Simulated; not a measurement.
## Single-point calculation of C$_{3}$H$_{9}$ClFNO$_{2}$W

System: C$_{3}$H$_{9}$ClFNO$_{2}$W, SMILES C[N]=[W]([F])([Cl])([O]C)[O]C.
Method: RKS SPW92/x2c-TZVPPall.

The geometry comes from this level: PBE0-D4/def2-TZVP.

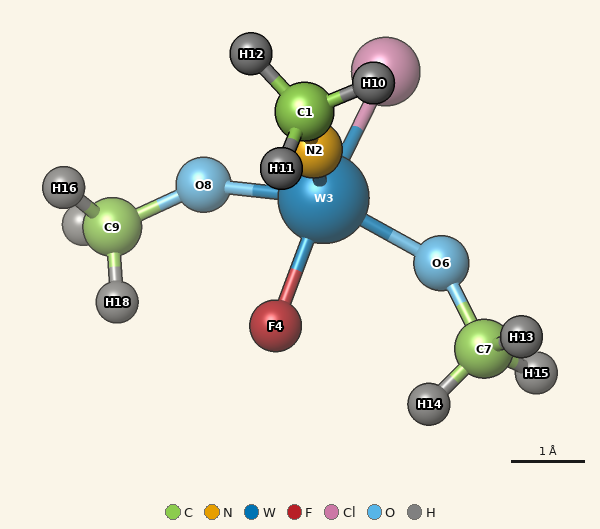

**Figure 1.** The input geometry (ball-and-stick view, seen at a tilt; atoms are numbered from 1 in the order of the input). Sticks mark near contacts. Bond lengths as drawn: Cl–W 2.32 Å, C–H 1.09 Å, C–N 1.41 Å, C–O 1.40 Å, F–W 1.93 Å, N–W 1.72 Å and O–W 1.87 Å.

## Input file
```yaml
crystal:
  periodic: [true, true, true]
  atoms:
    - {symbol: C, position_ang: [2.417013, -1.322520, -0.074262]}
    - {symbol: N, position_ang: [1.348253, -0.420946, 0.117008]}
    - {symbol: W, position_ang: [0.023388, 0.647035, 0.338385]}
    - {symbol: F, position_ang: [-1.361863, -0.378113, -0.521184]}
    - {symbol: Cl, position_ang: [0.967517, 2.433685, 1.477311]}
    - {symbol: O, position_ang: [-0.130208, 1.678843, -1.213037]}
    - {symbol: C, position_ang: [-0.578795, 1.574034, -2.530511]}
    - {symbol: O, position_ang: [-0.884370, 0.104618, 1.880046]}
    - {symbol: C, position_ang: [-1.784467, -0.869963, 2.313244]}
    - {symbol: H, position_ang: [3.248817, -0.829680, -0.586413]}
    - {symbol: H, position_ang: [2.085993, -2.166931, -0.687222]}
    - {symbol: H, position_ang: [2.774187, -1.709558, 0.884679]}
    - {symbol: H, position_ang: [0.251923, 1.302406, -3.189151]}
    - {symbol: H, position_ang: [-1.358699, 0.809145, -2.596896]}
    - {symbol: H, position_ang: [-0.986942, 2.536214, -2.849552]}
    - {symbol: H, position_ang: [-1.242437, -1.703995, 2.769421]}
    - {symbol: H, position_ang: [-2.458256, -0.434392, 3.055237]}
    - {symbol: H, position_ang: [-2.368852, -1.238482, 1.464497]}
basis:
  gaussian: {orbitals: x2c-TZVPPall}
hamiltonian: {xc: {name: SPW92}, pseudopotentials: {relativity: scalar}}
output: {forces: true}
```

Launch command:
```bash
dft run in.yaml --threads 4 --pin off --events-out ev --progress --plain --max-ram 41984MiB --backend cuda --devices 0, --max-vram 37GiB
```

## Output
```
Error: YAML parse error: error: line 2 column 3: crystal: missing field `lattice` (a structure is typed as `lattice` and `atoms`, a molecule's as `atoms` in Å alone, or read from a run's directory, `checkpoint`)
 --> <input>:2:3
  |
1 | crystal:
2 |   periodic: [true, true, true]
  |   ^ crystal: missing field `lattice` (a structure is typed as `lattice` and `atoms`, a molecule's as `atoms` in Å alone, or read from a run's directory, `checkpoint`)
3 |   atoms:
4 |     - {symbol: C, position_ang: [2.417013, -1.322520, -0.074262]}
  |
```

## Outcome

```json
{"quantity": "outcome", "value": "refused by the program"}
{"quantity": "hardware", "value": "4 CPU threads, shared host"}
```

## Diagnosis

A setting was made wrong on purpose: periodic. The program refused the input: “YAML parse error: error: line 2 column 3: crystal: missing field `lattice` (a structure is typed as `lattice` and `atoms`, a molecule's as `atoms` in Å alone, or read from a run's directory, `checkpoint`) --> <input>:2:3 | 1 | crystal: 2 | periodic: [true, true, true] | ^ crystal: missing field `lattice` (a structure …”

Time and hardware: the run behind this (18 atoms in its input) lasted 0.05 s of wall time on one NVIDIA H100 GPU, with 4 threads of AMD EPYC 7R13. The machine and GPU were shared with other jobs. The program was a development build.
